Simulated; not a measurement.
# AlH8NOSi2: molecular dynamics

The plan is to follow the molecule's vibrations and see whether its bonds hold. The start is relaxed first. Runs: 250 steps of 0.5 fs under a Nosé-Hoover thermostat at 700 K; 250 steps of 0.5 fs at constant energy, with velocities drawn for 1000 K. SMILES of the start: O[SiH2]N[SiH2][AlH2].

All numbers below are computed with an electronic-structure code (RKS BHLYP/STO-3G).

## Step 1: Starting point

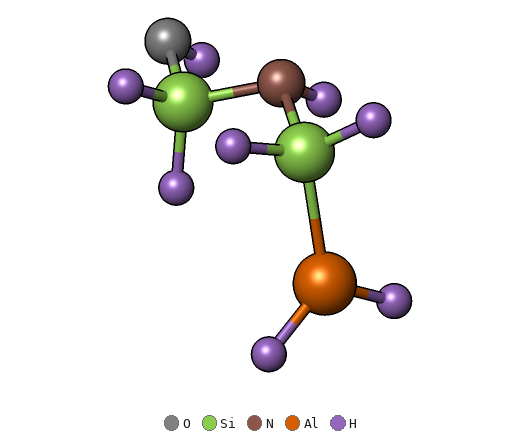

Start, viewed from a free direction; oxygen grey, silicon green, nitrogen brown, aluminium orange, hydrogen purple.

Coordinates:

```xyz
13

O    -2.1323    1.4374    1.7720
Si   -1.4601    0.6733    0.4289
N    -0.4029   -0.6132    1.0210
Si    0.4560   -1.4103   -0.3828
Al    2.0888   -0.0810   -1.3358
H    -1.4259    1.9359    2.2268
H    -0.6619    1.6489   -0.3620
H    -2.4717    0.1005   -0.4143
H     0.4016   -0.1304    1.6088
H    -0.6362   -1.7258   -1.3709
H     0.9848   -2.6818    0.0835
H     2.0012    0.4064   -2.8231
H     3.2790    0.4055   -0.4372
```

## Step 2: Preparing the start

input.yaml

```yaml
crystal:
  periodic: [false, false, false]
  atoms:
    - { symbol: O, position_ang: [-2.1323, 1.4374, 1.772] }
    - { symbol: Si, position_ang: [-1.4601, 0.6733, 0.4289] }
    - { symbol: "N", position_ang: [-0.4029, -0.6132, 1.021] }
    - { symbol: Si, position_ang: [0.456, -1.4103, -0.3828] }
    - { symbol: Al, position_ang: [2.0888, -0.081, -1.3358] }
    - { symbol: H, position_ang: [-1.4259, 1.9359, 2.2268] }
    - { symbol: H, position_ang: [-0.6619, 1.6489, -0.362] }
    - { symbol: H, position_ang: [-2.4717, 0.1005, -0.4143] }
    - { symbol: H, position_ang: [0.4016, -0.1304, 1.6088] }
    - { symbol: H, position_ang: [-0.6362, -1.7258, -1.3709] }
    - { symbol: H, position_ang: [0.9848, -2.6818, 0.0835] }
    - { symbol: H, position_ang: [2.0012, 0.4064, -2.8231] }
    - { symbol: H, position_ang: [3.279, 0.4055, -0.4372] }
basis:
  gaussian: { orbitals: STO-3G }
hamiltonian:
  xc: { name: BHLYP }
relax:
  f_tol: 0.02
  max_steps: 40
scf:
  lower_state_search: "off"
```

On the command line:

```
> dft run input.yaml --threads 1 --pin off --max-ram 2048MiB --backend cpu --events-out ev --progress --plain --runs-dir out
```

What it wrote, cut to the lines that bear on the results:

```text
Warning: RAYON_NUM_THREADS=1 ignored (pool sized by the plan → 1); use --threads N
[...]
Functional definition: BHLYP
[...]
598 factors; integrals over basis functions are off by at most 1.2e-5 eV
[...]
mean field -25707.70275863 eV, -944.7406510730 hartree, gradient 6.5e-6 eV, S^2 0.000000; 0 other end points of the search recorded, 0 dependent functions left out
[...]
reference -25707.70290744 eV, -944.7406565415 hartree; 32, 32 occupied and 13, 13 virtual orbitals, 598 factors
relax step   1: F+E_penalty+E_count = -25707.70275863 eV  Δ(F+E_penalty+E_count) = +0.000e0 eV  max|allowed force component| = 2.414e0 eV/Å  Δτ_max = 0.0000 Å  (12 SCF iters, accepted)
[...]
relax step   6: F+E_penalty+E_count = -25708.27048198 eV  Δ(F+E_penalty+E_count) = -3.098e-2 eV  max|allowed force component| = 2.110e-1 eV/Å  Δτ_max = 0.2000 Å  (17 SCF iters, accepted)
[...]
relax step  11: F+E_penalty+E_count = -25708.33411151 eV  Δ(F+E_penalty+E_count) = -1.270e-2 eV  max|allowed force component| = 1.950e-1 eV/Å  Δτ_max = 0.0969 Å  (16 SCF iters, accepted)
[...]
relax step  16: F+E_penalty+E_count = -25708.43030386 eV  Δ(F+E_penalty+E_count) = -4.195e-2 eV  max|allowed force component| = 2.109e-1 eV/Å  Δτ_max = 0.2000 Å  (17 SCF iters, accepted)
[...]
relax step  19: F+E_penalty+E_count = -25708.45897963 eV  Δ(F+E_penalty+E_count) = -6.149e-3 eV  max|allowed force component| = 1.335e-1 eV/Å  Δτ_max = 0.1927 Å  (17 SCF iters, accepted)
relax step  20: F+E_penalty+E_count = -25708.46324003 eV  Δ(F+E_penalty+E_count) = -4.260e-3 eV  max|allowed force component| = 6.072e-2 eV/Å  Δτ_max = 0.1066 Å  (16 SCF iters, accepted)
```

## Step 3: The log goes on: start relaxed

The log, continued:

```text
relax step  21: F+E_penalty+E_count = -25708.46278544 eV  Δ(F+E_penalty+E_count) = +4.546e-4 eV  max|allowed force component| = 2.290e-1 eV/Å  Δτ_max = 0.1718 Å  (16 SCF iters, rejected (line search))
relax step  22: F+E_penalty+E_count = -25708.46258267 eV  Δ(F+E_penalty+E_count) = +6.574e-4 eV  max|allowed force component| = 2.273e-1 eV/Å  Δτ_max = 0.0859 Å  (17 SCF iters, rejected (line search))
relax step  23: F+E_penalty+E_count = -25708.46414672 eV  Δ(F+E_penalty+E_count) = -9.067e-4 eV  max|allowed force component| = 2.810e-2 eV/Å  Δτ_max = 0.0413 Å  (17 SCF iters, accepted)
relax step  24: F+E_penalty+E_count = -25708.46249555 eV  Δ(F+E_penalty+E_count) = +1.651e-3 eV  max|allowed force component| = 1.763e-1 eV/Å  Δτ_max = 0.0972 Å  (17 SCF iters, rejected (line search))
relax step  25: F+E_penalty+E_count = -25708.46497984 eV  Δ(F+E_penalty+E_count) = -8.331e-4 eV  max|allowed force component| = 1.207e-2 eV/Å  Δτ_max = 0.0486 Å  (17 SCF iters, accepted)
relax step  26: F+E_penalty+E_count = -25708.46560170 eV  Δ(F+E_penalty+E_count) = -6.219e-4 eV  max|allowed force component| = 3.172e-2 eV/Å  Δτ_max = 0.0489 Å  (17 SCF iters, accepted)
[...]
598 factors; integrals over basis functions are off by at most 1.4e-5 eV
mean field evaluation 192: about -25708.4660 eV, gradient 1.1e-1 eV
mean field -25708.46607771 eV, -944.7687025316 hartree, gradient 2.4e-6 eV, S^2 0.000000; 0 other end points of the search recorded, 0 dependent functions left out
the calculation of the forces begins
reference -25708.46623274 eV, -944.7687082291 hartree; 32, 32 occupied and 13, 13 virtual orbitals, 598 factors
relax step  27: F+E_penalty+E_count = -25708.46607771 eV  Δ(F+E_penalty+E_count) = -4.760e-4 eV  max|allowed force component| = 8.115e-2 eV/Å  Δτ_max = 0.0744 Å  (17 SCF iters, accepted)
these checks for a lower state are left out or cut short: stability, starts, cluster_reference, orbital_swaps, neighbouring_geometries, increment
598 factors; integrals over basis functions are off by at most 1.4e-5 eV
mean field -25708.46636476 eV, -944.7687130805 hartree, gradient 1.4e-6 eV, S^2 0.000000; 0 other end points of the search recorded, 0 dependent functions left out
the calculation of the forces begins
reference -25708.46651972 eV, -944.7687187752 hartree; 32, 32 occupied and 13, 13 virtual orbitals, 598 factors
relax step  28: F+E_penalty+E_count = -25708.46636476 eV  Δ(F+E_penalty+E_count) = -2.871e-4 eV  max|allowed force component| = 6.108e-2 eV/Å  Δτ_max = 0.0172 Å  (12 SCF iters, accepted)
these checks for a lower state are left out or cut short: stability, starts, cluster_reference, orbital_swaps, neighbouring_geometries, increment
598 factors; integrals over basis functions are off by at most 1.4e-5 eV
mean field -25708.46692998 eV, -944.7687338520 hartree, gradient 2.4e-6 eV, S^2 0.000000; 0 other end points of the search recorded, 0 dependent functions left out
the calculation of the forces begins
reference -25708.46708474 eV, -944.7687395392 hartree; 32, 32 occupied and 13, 13 virtual orbitals, 598 factors
relax step  29: F+E_penalty+E_count = -25708.46692998 eV  Δ(F+E_penalty+E_count) = -5.652e-4 eV  max|allowed force component| = 1.967e-2 eV/Å  Δτ_max = 0.0673 Å  (17 SCF iters, accepted)
these checks for a lower state are left out or cut short: stability, starts, cluster_reference, orbital_swaps, neighbouring_geometries, increment
598 factors; integrals over basis functions are off by at most 1.4e-5 eV
mean field -25708.46665625 eV, -944.7687237927 hartree, gradient 2.4e-6 eV, S^2 0.000000; 0 other end points of the search recorded, 0 dependent functions left out
the calculation of the forces begins
reference -25708.46681097 eV, -944.7687294783 hartree; 32, 32 occupied and 13, 13 virtual orbitals, 598 factors
relax step  30: F+E_penalty+E_count = -25708.46665625 eV  Δ(F+E_penalty+E_count) = +2.737e-4 eV  max|allowed force component| = 4.329e-2 eV/Å  Δτ_max = 0.1011 Å  (16 SCF iters, rejected (line search))
these checks for a lower state are left out or cut short: stability, starts, cluster_reference, orbital_swaps, neighbouring_geometries, increment
598 factors; integrals over basis functions are off by at most 1.4e-5 eV
mean field -25708.46709624 eV, -944.7687399618 hartree, gradient 2.4e-6 eV, S^2 0.000000; 0 other end points of the search recorded, 0 dependent functions left out
the calculation of the forces begins
reference -25708.46725100 eV, -944.7687456493 hartree; 32, 32 occupied and 13, 13 virtual orbitals, 598 factors
relax step  31: F+E_penalty+E_count = -25708.46709624 eV  Δ(F+E_penalty+E_count) = -1.663e-4 eV  max|allowed force component| = 3.333e-2 eV/Å  Δτ_max = 0.0495 Å  (17 SCF iters, accepted)
these checks for a lower state are left out or cut short: stability, starts, cluster_reference, orbital_swaps, neighbouring_geometries, increment
598 factors; integrals over basis functions are off by at most 1.4e-5 eV
mean field evaluation 224: about -25708.4412 eV, gradient 1.1e0 eV
mean field -25708.46664046 eV, -944.7687232123 hartree, gradient 2.4e-6 eV, S^2 0.000000; 0 other end points of the search recorded, 0 dependent functions left out
the calculation of the forces begins
reference -25708.46679527 eV, -944.7687289016 hartree; 32, 32 occupied and 13, 13 virtual orbitals, 598 factors
relax step  32: F+E_penalty+E_count = -25708.46664046 eV  Δ(F+E_penalty+E_count) = +4.558e-4 eV  max|allowed force component| = 9.554e-2 eV/Å  Δτ_max = 0.0971 Å  (16 SCF iters, rejected (line search))
these checks for a lower state are left out or cut short: stability, starts, cluster_reference, orbital_swaps, neighbouring_geometries, increment
598 factors; integrals over basis functions are off by at most 1.4e-5 eV
mean field -25708.46727449 eV, -944.7687465126 hartree, gradient 2.4e-6 eV, S^2 0.000000; 0 other end points of the search recorded, 0 dependent functions left out
the calculation of the forces begins
reference -25708.46742926 eV, -944.7687522001 hartree; 32, 32 occupied and 13, 13 virtual orbitals, 598 factors
relax step  33: F+E_penalty+E_count = -25708.46727449 eV  Δ(F+E_penalty+E_count) = -1.783e-4 eV  max|allowed force component| = 1.716e-2 eV/Å  Δτ_max = 0.0424 Å  (17 SCF iters, accepted)
Total energy: -25708.46742926 eV, -944.7687522001 hartree
Atom 0 at    -2.339518     0.149134     1.914157 Å, force     0.006223     0.005099    -0.002155 eV/Å
Atom 1 at    -1.669214     1.019580     0.623984 Å, force    -0.003101    -0.001577     0.006288 eV/Å
Atom 2 at    -0.063341     0.557739     0.236939 Å, force     0.007094    -0.007134     0.002342 eV/Å
Atom 3 at     0.470172    -0.925766    -0.517752 Å, force    -0.003836     0.002293     0.001648 eV/Å
Atom 4 at     2.548604    -0.756657    -1.481990 Å, force     0.017159    -0.000753    -0.007805 eV/Å
Atom 5 at    -1.742082     0.319956     2.703127 Å, force    -0.003073    -0.002103    -0.003169 eV/Å
Atom 6 at    -1.657855     2.425565     0.927630 Å, force     0.000179     0.000145    -0.001188 eV/Å
Atom 7 at    -2.543956     0.739568    -0.474486 Å, force    -0.000330    -0.000760     0.000301 eV/Å
Atom 8 at     0.671729     1.117482     0.679416 Å, force    -0.003974     0.001159    -0.003251 eV/Å
Atom 9 at    -0.563897    -1.268066    -1.456024 Å, force     0.001702     0.000089     0.001211 eV/Å
Atom 10 at     0.434367    -1.999554     0.447758 Å, force    -0.000781     0.002706    -0.003291 eV/Å
Atom 11 at     2.978174    -1.724829    -2.528814 Å, force    -0.006501     0.011894     0.013274 eV/Å
Atom 12 at     3.497218     0.311248    -1.059045 Å, force    -0.010761    -0.011059    -0.004205 eV/Å
Dipole moment:     0.509284     0.146523    -0.011468 e Å
Checks for a lower state left out: stability, starts, cluster_reference, orbital_swaps, neighbouring_geometries, increment
```

It took 92 s on 1 thread of Arm Neoverse V1, shared host; peak memory 0.14 GiB.

The steps of the relaxation, one in 2:

```
step  energy from step 1 (eV)  largest force component (eV/Å)
   1                   0.0000                          2.4143
   3                  -0.4699                          0.4500
   5                  -0.5367                          0.2731
   7                  -0.5909                          0.0542
  9x                  -0.5570                          0.8145
  11                  -0.6314                          0.1950
  13                  -0.6661                          0.2948
  15                  -0.6856                          0.5313
  17                  -0.7439                          0.1669
  19                  -0.7562                          0.1335
 21x                  -0.7600                          0.2290
  23                  -0.7614                          0.0281
  25                  -0.7622                          0.0121
  27                  -0.7633                          0.0812
  29                  -0.7642                          0.0197
  31                  -0.7643                          0.0333
  33                  -0.7645                          0.0172
```

Step 1 is the start. 6 steps were tried and not accepted (9, 21, 22, 24, 30, 32; marked x where the table lists them).

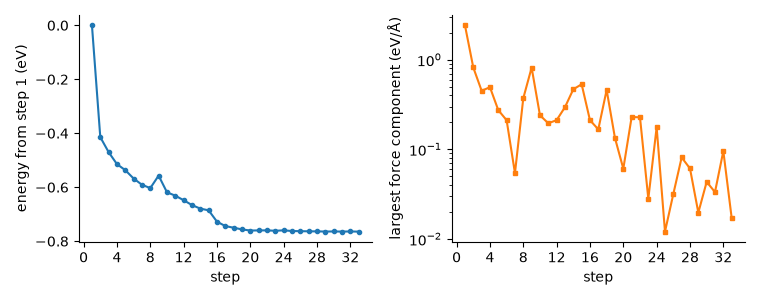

How energy and force went from step to step.

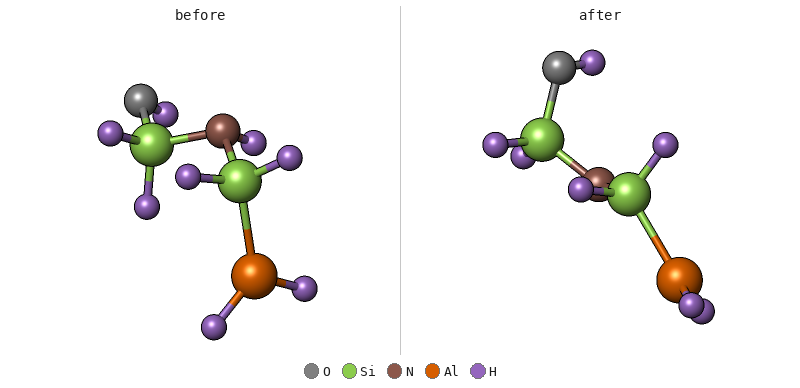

Before and after, at one scale.

After: Bond lengths: O1–Si2 1.695 Å, Si2–N3 1.715 Å, N3–Si4 1.748 Å, Si4–Al5 2.297 Å, O1–H6 1.004 Å, Si2–H7 1.438 Å, Si2–H8 1.432 Å, N3–H9 1.024 Å, Si4–H10 1.438 Å, Si4–H11 1.444 Å, Al5–H12 1.489 Å, Al5–H13 1.490 Å. Angles (14 of 19 angles, heavy atoms first): O1–Si2–N3 113.8°, Si2–N3–Si4 127.7°, N3–Si4–Al5 113.3°, O1–Si2–H7 110.2°, O1–Si2–H8 104.0°, N3–Si2–H7 107.7°, N3–Si2–H8 110.3°, Si2–O1–H6 106.0°, Si2–N3–H9 115.3°, Si4–N3–H9 115.5°, N3–Si4–H10 105.3°, N3–Si4–H11 109.6°, Al5–Si4–H10 113.2°, Al5–Si4–H11 111.0°.

## Step 4: Run 1

250 steps of 0.5 fs under a Nosé-Hoover thermostat at 700 K, from the relaxed start.

input.yaml

```yaml
crystal:
  periodic: [false, false, false]
  atoms:
    - { symbol: O, position_ang: [-2.339518, 0.149134, 1.914157] }
    - { symbol: Si, position_ang: [-1.669214, 1.01958, 0.623984] }
    - { symbol: "N", position_ang: [-0.063341, 0.557739, 0.236939] }
    - { symbol: Si, position_ang: [0.470172, -0.925766, -0.517752] }
    - { symbol: Al, position_ang: [2.548604, -0.756657, -1.48199] }
    - { symbol: H, position_ang: [-1.742082, 0.319956, 2.703127] }
    - { symbol: H, position_ang: [-1.657855, 2.425565, 0.92763] }
    - { symbol: H, position_ang: [-2.543956, 0.739568, -0.474486] }
    - { symbol: H, position_ang: [0.671729, 1.117482, 0.679416] }
    - { symbol: H, position_ang: [-0.563897, -1.268066, -1.456024] }
    - { symbol: H, position_ang: [0.434367, -1.999554, 0.447758] }
    - { symbol: H, position_ang: [2.978174, -1.724829, -2.528814] }
    - { symbol: H, position_ang: [3.497218, 0.311248, -1.059045] }
basis:
  gaussian: { orbitals: STO-3G }
hamiltonian:
  xc: { name: BHLYP }
md:
  timestep: 0.5
  n_steps: 250
  ensemble: nvt_nose_hoover
  temperature: 700.0
  initial_velocities: maxwell_boltzmann
  seed: 605724
  nose_hoover: { tau: 20.0, chain_length: 1 }
scf:
  lower_state_search: "off"
```

On the command line:

```
> dft run input.yaml --threads 1 --pin off --max-ram 2048MiB --backend cpu --events-out ev --progress --plain --runs-dir out
```

What it wrote, cut to the lines that bear on the results:

```text
Warning: RAYON_NUM_THREADS=1 ignored (pool sized by the plan → 1); use --threads N
[...]
[... 1 set-up line as earlier in the session ...]
[...]
600 factors; integrals over basis functions are off by at most 1.1e-5 eV
[...]
mean field -25708.46729017 eV, -944.7687470888 hartree, gradient 9.5e-6 eV, S^2 0.000000; 0 other end points of the search recorded, 0 dependent functions left out
[...]
reference -25708.46744560 eV, -944.7687528008 hartree; 32, 32 occupied and 13, 13 virtual orbitals, 600 factors
[...]
md step    54: t =    27.00 fs  T =   470.1 K  F+E_penalty+E_count = -25707.68239340 eV  E_kin = 0.668443 eV  conserved = -25707.46574448 eV  (19 SCF iters)
[...]
md step    72: t =    36.00 fs  T =   677.1 K  F+E_penalty+E_count = -25707.43964402 eV  E_kin = 0.962779 eV  conserved = -25707.46246465 eV  (18 SCF iters)
md step    73: t =    36.50 fs  T =   694.9 K  F+E_penalty+E_count = -25707.43652598 eV  E_kin = 0.988116 eV  conserved = -25707.46255916 eV  (18 SCF iters)
```

## Step 5: More of the same log: dynamics from the start

Output, continued, cut to the lines that bear on the results:

```text
md step    74: t =    37.00 fs  T =   749.6 K  F+E_penalty+E_count = -25707.48674527 eV  E_kin = 1.065781 eV  conserved = -25707.46516542 eV  (18 SCF iters)
[...]
md step    98: t =    49.00 fs  T =   793.8 K  F+E_penalty+E_count = -25706.78476862 eV  E_kin = 1.128674 eV  conserved = -25707.45914756 eV  (19 SCF iters)
[...]
md step   170: t =    85.00 fs  T =   910.1 K  F+E_penalty+E_count = -25707.35350238 eV  E_kin = 1.293983 eV  conserved = -25707.46368585 eV  (19 SCF iters)
md step   171: t =    85.50 fs  T =   944.3 K  F+E_penalty+E_count = -25707.43434643 eV  E_kin = 1.342710 eV  conserved = -25707.46494329 eV  (19 SCF iters)
md step   172: t =    86.00 fs  T =   963.0 K  F+E_penalty+E_count = -25707.49469717 eV  E_kin = 1.369311 eV  conserved = -25707.46636666 eV  (19 SCF iters)
```

## Step 6: The log goes on: dynamics from the start

The log, continued, cut to the lines that bear on the results:

```text
md step   173: t =    86.50 fs  T =   953.3 K  F+E_penalty+E_count = -25707.51504078 eV  E_kin = 1.355456 eV  conserved = -25707.46746002 eV  (19 SCF iters)
[...]
md step   192: t =    96.00 fs  T =   643.8 K  F+E_penalty+E_count = -25707.55306458 eV  E_kin = 0.915443 eV  conserved = -25707.46774125 eV  (18 SCF iters)
[...]
Atom 10 at     0.168650    -1.824007     0.104052 Å, force    -0.282691     0.162755     0.352344 eV/Å
Atom 11 at     3.145224    -1.658257    -2.481114 Å, force    -0.898299     0.439499     0.318241 eV/Å
Atom 12 at     3.805806    -0.833167    -0.324724 Å, force    -0.925070     0.388533     0.089307 eV/Å
Dipole moment:     0.238408     0.367239     0.204222 e Å
Checks for a lower state left out: stability, starts, cluster_reference, orbital_swaps, neighbouring_geometries, increment
```

It took 9.7 min on 1 thread of Arm Neoverse V1, shared host; peak memory 0.1 GiB.

## Step 7: Frames and traces

One step in 13; energies are changes from step 0:

```csv
time (fs),T (K),potential energy change (meV/atom),conserved energy change (meV/atom)
0.0,700,0.0,0.00
6.5,244,51.2,0.34
13.0,424,35.4,0.13
19.5,431,47.2,0.39
26.0,511,52.5,0.16
32.5,750,54.3,0.52
39.0,849,75.0,0.43
45.5,850,106.9,0.77
52.0,1313,86.5,0.26
58.5,1173,126.4,1.04
65.0,1348,108.4,0.65
71.5,1058,120.9,0.97
78.0,799,123.7,0.39
84.5,873,92.1,0.71
91.0,774,73.0,0.34
97.5,620,68.3,0.61
104.0,645,45.2,0.20
110.5,316,69.2,0.45
117.0,463,47.7,0.18
123.5,452,46.6,0.46
125.0,472,44.2,0.24
```

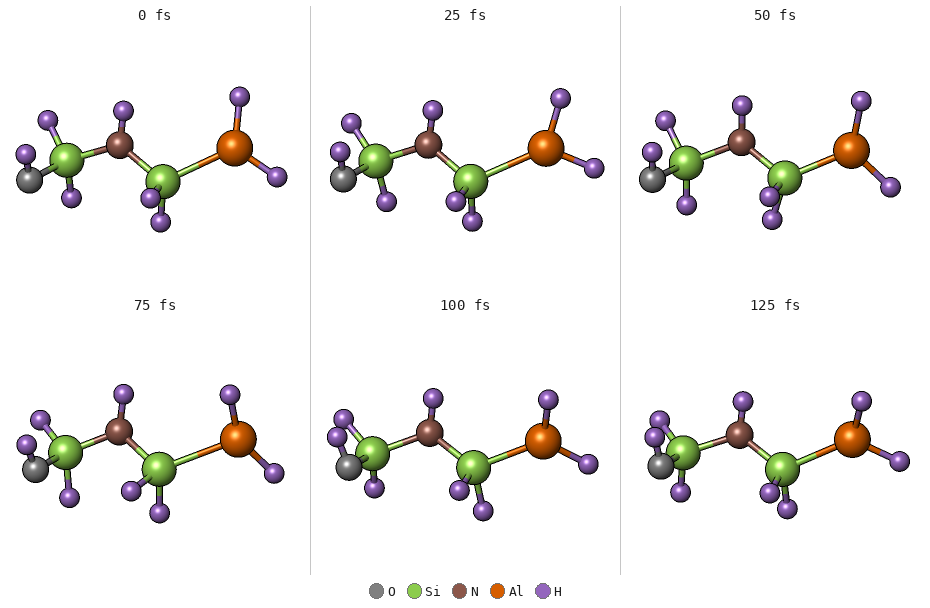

The system at six times, viewed from a chosen angle. Sticks join atoms within a bonding distance in each frame.

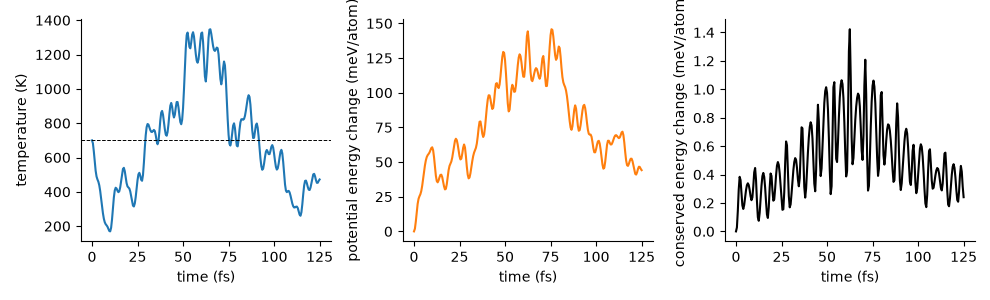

Traces against time; each panel has its own scale. The dashed line is the set temperature.

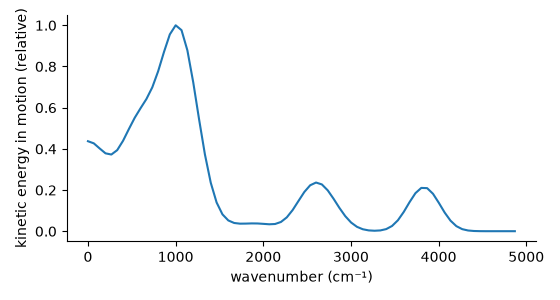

Power spectrum of the mass-weighted velocities; a run of 125 fs resolves no finer than about 530 cm⁻¹.

Maxima of the velocity power spectrum (cm⁻¹, relative height; resolution about 530 cm⁻¹): 1000 (100).

(Part 1 of 2 ends here.)
